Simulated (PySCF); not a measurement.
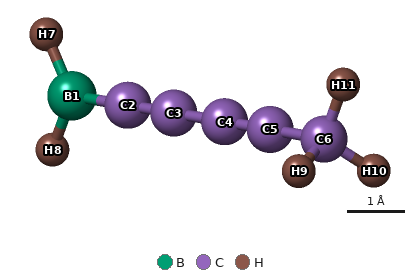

Figure 1. The structure (ball-and-stick view, seen at a tilt; atoms are numbered from 1 in the order of the input). Bond lengths as drawn: B–C 1.50 Å, B–H 1.21 Å, C–C 1.22 to 1.45 Å and C–H 1.10 Å.

C5H5B: excited-state calculation

System: C5H5B.
Method: TDDFT PBE0/aug-cc-pVDZ, vertical, gas phase, core orbitals frozen in the response (PySCF 2.14.0).

The geometry comes from this level: PBE0-D3(BJ)/def2-SVP.

**The input**
```
{"job": {"kind": "uv", "xc": "PBE0", "basis": "aug-cc-pVDZ"}, "charge": 0, "multiplicity": 1}
B     -2.656486     0.492859     2.553407
C     -1.581445     0.309424     1.527184
C     -0.696182     0.157748     0.682988
C      0.281319    -0.010999    -0.250274
C      1.157463    -0.161753    -1.087548
C      2.193557    -0.347988    -2.079655
H     -2.575229     1.385553     3.363366
H     -3.607809    -0.251846     2.573466
H      2.755286    -1.274530    -1.879666
H      1.759110    -0.433380    -3.088462
H      2.907581     0.490563    -2.081082
```

The first line tells a small driver script what to run in PySCF; the rest is the geometry in Å.

Run on 1 CPU thread, shared host.

Launch command:
```bash
OMP_NUM_THREADS=1 python <driver script> task.json out
```

**The program's output**
```
coarse grid: 9616 points
cycle   1  E = -217.9595336370  dE =  7.034e-01  |g| = 3.025e-01  |ddm| = 4.362e+01
cycle   2  E = -217.9326211679  dE =  2.691e-02  |g| = 4.267e-01  |ddm| = 8.752e+00
cycle   3  E = -217.9785525594  dE = -4.593e-02  |g| = 1.710e-01  |ddm| = 2.966e+00
cycle   4  E = -217.9874185977  dE = -8.866e-03  |g| = 2.639e-02  |ddm| = 9.732e-01
cycle   5  E = -217.9876531002  dE = -2.345e-04  |g| = 5.564e-03  |ddm| = 3.134e-01
cycle   6  E = -217.9876638963  dE = -1.080e-05  |g| = 2.077e-03  |ddm| = 8.288e-02
cycle   7  E = -217.9876647011  dE = -8.047e-07  |g| = 1.096e-03  |ddm| = 1.524e-02
final grid: 94112 points
cycle   8  E = -217.9996524025  dE = -1.838e-05  |g| = 5.555e-03  |ddm| = 7.518e-01
cycle   9  E = -217.9996441017  dE =  8.301e-06  |g| = 7.869e-03  |ddm| = 1.423e-01
cycle  10  E = -217.9996598739  dE = -1.577e-05  |g| = 2.902e-03  |ddm| = 5.357e-02
cycle  11  E = -217.9996620580  dE = -2.184e-06  |g| = 2.181e-04  |ddm| = 2.309e-02
cycle  12  E = -217.9996620689  dE = -1.081e-08  |g| = 9.465e-05  |ddm| = 3.901e-03
cycle  13  E = -217.9996620703  dE = -1.399e-09  |g| = 6.788e-05  |ddm| = 8.574e-04
cycle  14  E = -217.9996620717  dE = -1.470e-09  |g| = 1.541e-05  |ddm| = 6.038e-04
cycle  15  E = -217.9996620718  dE = -6.821e-11  |g| = 3.195e-06  |ddm| = 1.307e-04
```

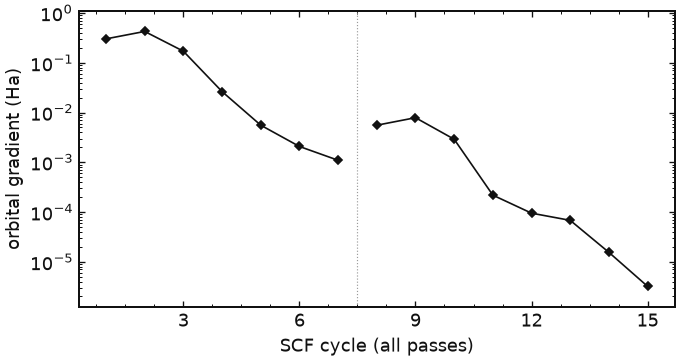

Figure 2. Convergence of the self-consistent field: orbital gradient against the SCF cycle. The dotted line marks the change from a coarse to the final integration grid. The first 7 cycles use a coarse grid, the final grid takes over at cycle 8, and the field converges after 15 cycles in all.

```
converged SCF energy = -217.9996620718

Static polarisability (au): isotropic 93.600, principal 48.236 52.012 180.553

Singlet excitations
state   eV       nm        f      main configurations
  1   2.8881    429.3   0.00002   H->L 0.99
  2   4.0877    303.3   0.11148   H-1->L 0.74, H->L+1 0.24
  3   5.1310    241.6   0.00004   H-1->L+1 0.89
  4   5.3695    230.9   0.00014   H-2->L 0.81, H-1->L+1 0.09
  5   5.8993    210.2   0.00068   H->L+2 0.95
  6   6.0709    204.2   0.00018   H->L+3 0.79, H-2->L 0.10
  7   6.0965    203.4   1.21014   H->L+1 0.50, H-1->L+3 0.23, H-1->L 0.20
  8   6.2946    197.0   0.00002   H-4->L 0.95
  9   6.4546    192.1   0.00013   H-1->L+2 0.95
 10   6.4565    192.0   0.00255   H-3->L 0.83, H-2->L+1 0.10

Triplet excitations (Tamm-Dancoff, eV): 2.6308 2.8797 3.8054 4.7046
```

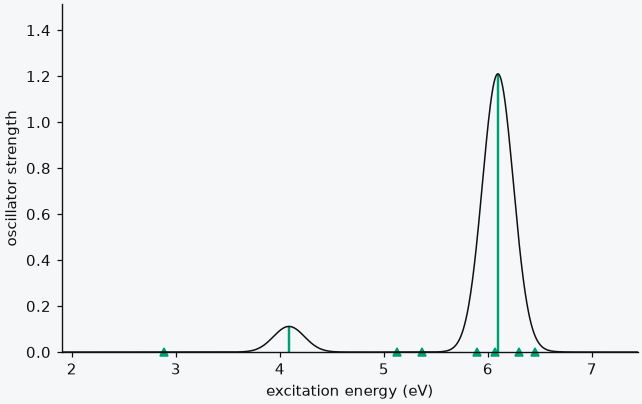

Figure 3. Computed excitations as sticks (degenerate states added up, dark ones marked on the axis), with a Gaussian envelope of 0.35 eV full width at half maximum, scaled to the tallest. Of the 10 states the lowest lies at 2.89 eV (f = 0.000); the strongest line is at 6.10 eV, or 203 nm (f = 1.210).

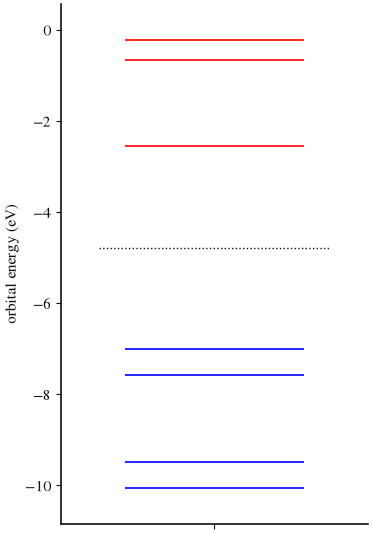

Figure 4. Orbital energies near the frontier; the dotted line parts filled from empty levels, and levels within 0.02 eV of each other stand side by side. Highest filled −7.01 eV, lowest empty −2.55 eV, 4.46 eV apart.

**Results in brief**

```csv
quantity,value
outcome,converged
total energy,−217.999662 hartree
HOMO,−7.01 eV
LUMO,−2.55 eV
dipole moment,3.16 D
mean polarisability,93.60 a.u.
lowest singlet excitation,2.89 eV
wall time,22 s
peak memory,0.88 GiB
```

Hardware used: one thread of Arm Neoverse V1. The machine was shared with other jobs.
